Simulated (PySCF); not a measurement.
# C4H8ClFO2S (SMILES CC[C@](C)(F)S(=O)(=O)Cl): what the fields show

```xyz
17

C     1.7822    0.2132    0.5469
C     1.0250    0.1702   -0.7737
C    -0.4321   -0.2034   -0.6120
C    -0.7809   -1.4768    0.1041
F    -1.0548   -0.1351   -1.8297
S    -1.2367    1.1855    0.3308
O    -0.8996    2.4459   -0.2424
O    -1.0507    1.0071    1.7367
Cl   -3.2060    0.8630   -0.0305
H     1.8527   -0.7751    0.9939
H     1.2887    0.8797    1.2485
H     2.7905    0.5807    0.3743
H     1.0511    1.1545   -1.2474
H     1.4900   -0.5457   -1.4584
H    -1.8382   -1.6919   -0.0414
H    -0.1960   -2.3130   -0.2759
H    -0.5921   -1.3469    1.1663
```

Geometry: GFN2-xTB.

All numbers below come from PySCF, PBE0/pcSseg-1, SCF density, gas phase, non-relativistic.

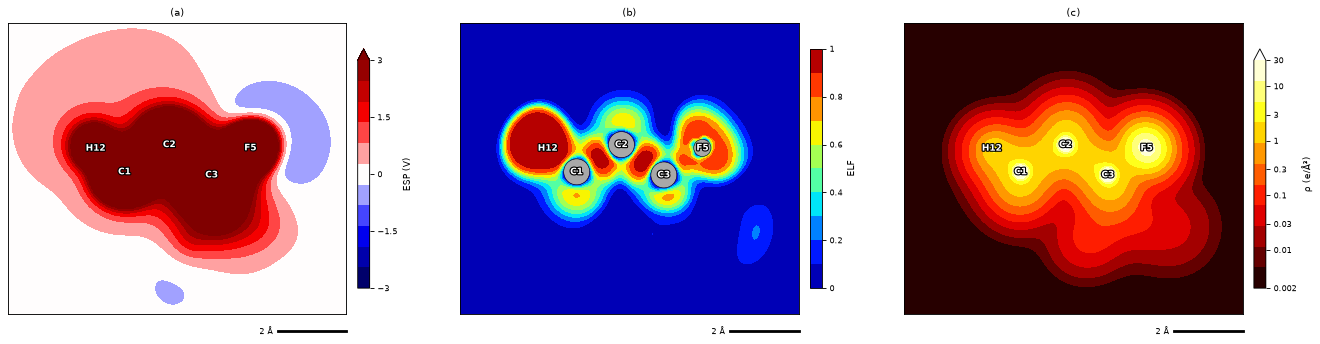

Figure 1. (a) electrostatic potential; (b) electron localisation function; (c) electron density on the plane of atoms C1, C2 and C3. Grey discs cover the atomic cores in the ELF map.

What does the map show?

The section cuts through C, F and H sites.
C–F (1.37 Å): ρ at the midpoint is about 2.2 e/Å³, with its minimum of 1.7 e/Å³ about 0.5 Å from C; the ELF peaks at about 0.85 between the atoms (a polar covalent bond).
C–C (1.52 Å): the density is about 1.6 e/Å³ at the midpoint; the ELF peaks at about 0.95 between the atoms: a shared electron pair.
C–H (1.09 Å): ρ at the midpoint is about 2 e/Å³; the ELF climbs to about 1 towards the hydrogen, as it does in any bond to H: a covalent bond by its length.
The ELF also peaks beside F5, away from the bonds: lone-pair regions.
In this plane, outside the dense part of the molecule, the potential is most negative (−0.6 V) near F5.

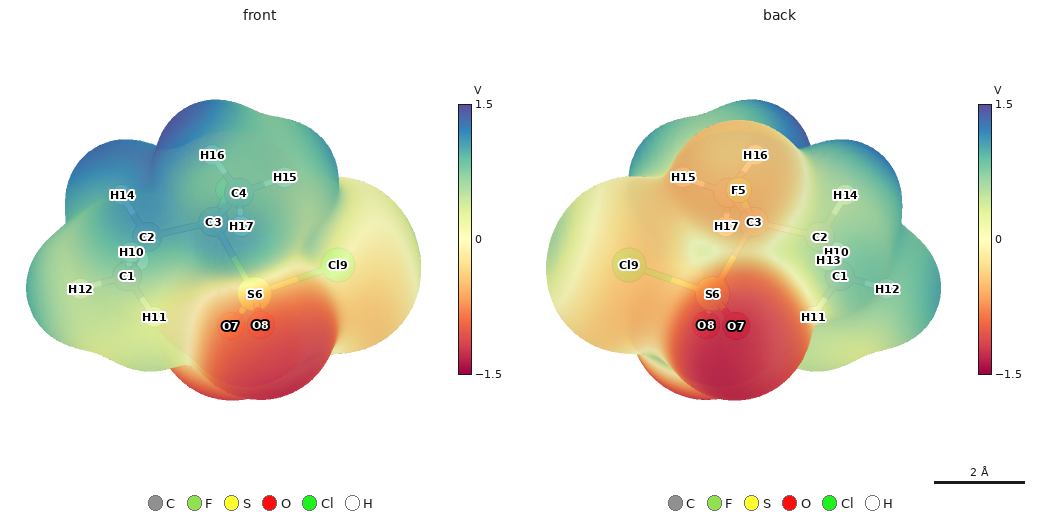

Figure 2. The electrostatic potential painted on the density surface at 0.002 e/bohr³, seen from the front and from behind; red is negative and blue positive.

Where is the surface potential most negative and most positive?

The most negative region (about −1.3 V) lies over O7 and O8, the most positive (about +1.4 V) over H16. Cl9 shows a σ-hole: about +0.6 V at the tip opposite its bond, against about −0.1 V on its flanks.

How polar is the molecule by this calculation?

Its dipole moment is 4.16 D.

The PBE0/pcSseg-1 NMR shielding run behind this (17 atoms in its input) needed 47 s on one thread of Arm Neoverse V1, with a peak memory of 0.91 GiB. The host was shared with other jobs, which can slow a run.
